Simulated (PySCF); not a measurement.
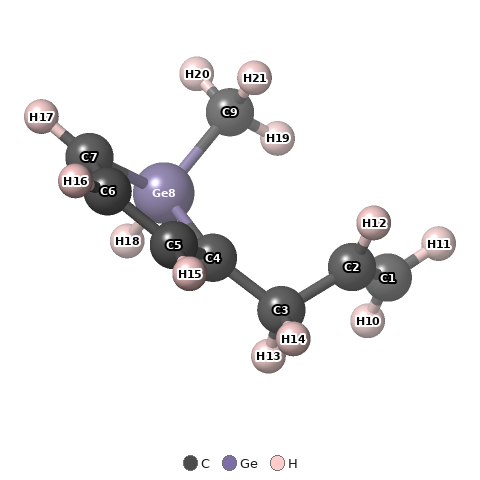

The molecule: C₈H₁₂Ge, SMILES C=CC[C]1=CC=[CH][Ge@H]1[CH3], singlet.

GIAO shifts, PBE0/pcSseg-1 (IEF-PCM benzene), PySCF, at a PBE0-D3(BJ)/def2-SVP geometry (no frequency check), against GeMe₄ for ⁷³Ge computed at the same level. fully decoupled, line heights follow the number of nuclei, widths are arbitrary (no quadrupolar broadening); values of one conformer, averaged over methyl-type rotors and exact or near symmetry; other conformers aren't averaged in.

**Which ⁷³Ge signals does it give?**

1 signal.


```csv
δ (ppm),nuclei,atoms
−77.1,1,Ge8
```

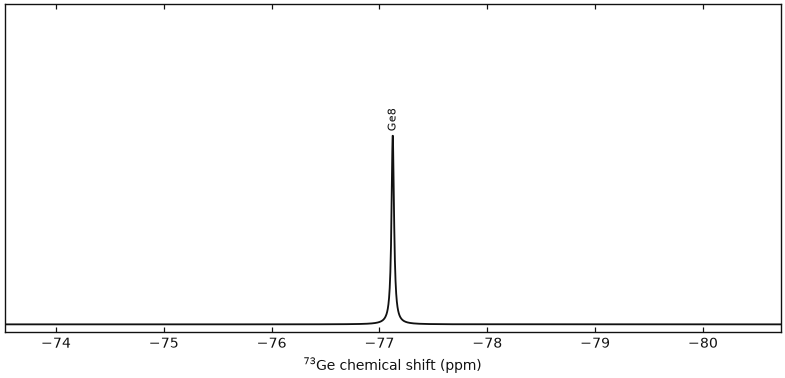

Note: relativity, spin-orbit coupling included, is left out, which matters for Ge nuclei and their neighbours.

The PBE0/pcSseg-1 NMR shielding run behind this (21 atoms in its input) took 3 min of wall time on one thread (processor not recorded).
